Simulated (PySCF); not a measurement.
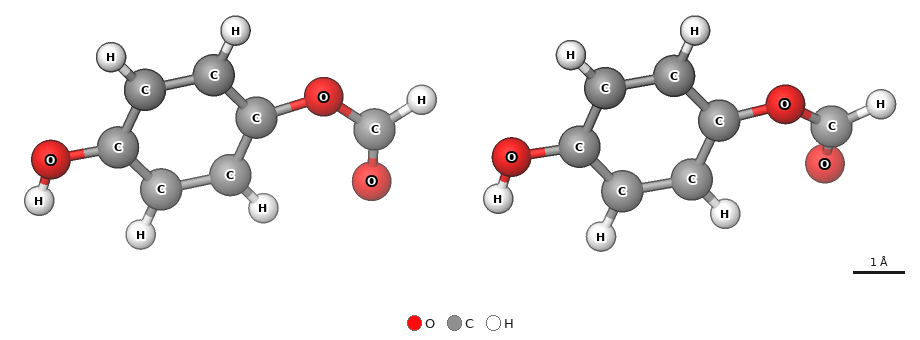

Two geometries of C7H6O3, drawn at one scale. One is the start of a relaxation, the other its converged end. Style: ball-and-stick. Shown at a tilt.

Computed with PySCF 2.14.0, density-fitted response routines, PBE0-D3(BJ)/def2-SVP geometry optimisation, gas phase. 

Which one is relaxed?

The left one is the relaxed one. The start comes from GFN2-xTB. Its atoms were then displaced at random by about 0.01 Å. The largest move after the best rigid fit is that of an O atom, 0.54 Å. Largest moves by element: O 0.54 Å, H 0.24 Å, C 0.16 Å. Among the contacts that change: C–O 1.342 → 1.384 Å, C–H 1.058 → 1.091 Å, C–C 1.418 → 1.397 Å, C–C 1.380 → 1.396 Å. Among the angles between lasting bonds that change: C–O–H 112.0° → 109.4°, O–C–C 116.4° → 114.1°, C–C–C 118.1° → 120.2°. Among other motions, torsion angles change about C–O by about 25°. The energy falls by 3.11 kcal/mol in 14 geometry steps.

Run time: the PBE0-D3(BJ)/def2-SVP geometry optimisation behind this (16 atoms in its input) needed 3.4 min on one thread of Arm Neoverse V1, with a peak memory of 0.7 GiB. The host was shared with other jobs, which can slow a run.
